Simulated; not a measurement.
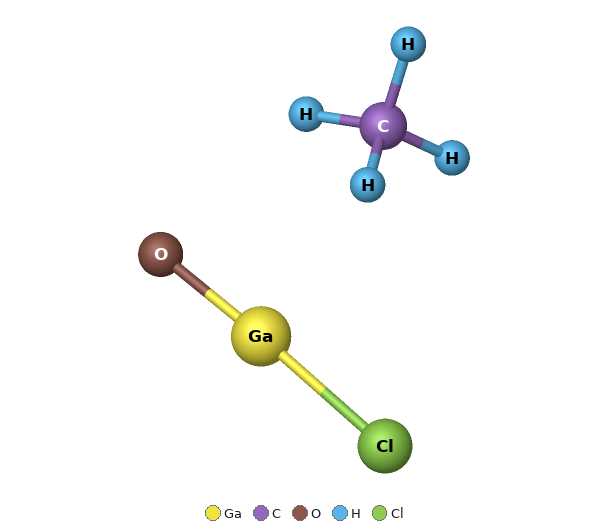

Sticks follow a distance rule. Harmonic vibrations computed with RKS PBE0-D4/def2-TZVP at a stationary point of the same level.

### Is this a minimum or a saddle point?

A minimum: no imaginary frequency, and the lowest mode lies at 53 cm⁻¹.

### List the wavenumbers.

18 modes: 53, 63, 73, 107, 137, 157, 158, 444, 952, 1325, 1329, 1333, 1554, 1555, 3031, 3150, 3152, 3162 cm⁻¹.

Run time: the PBE0-D4/def2-TZVP vibrational analysis behind this (8 atoms in its input) took 84 s (wall time) on 4 threads (processor not recorded). The program was a development build.
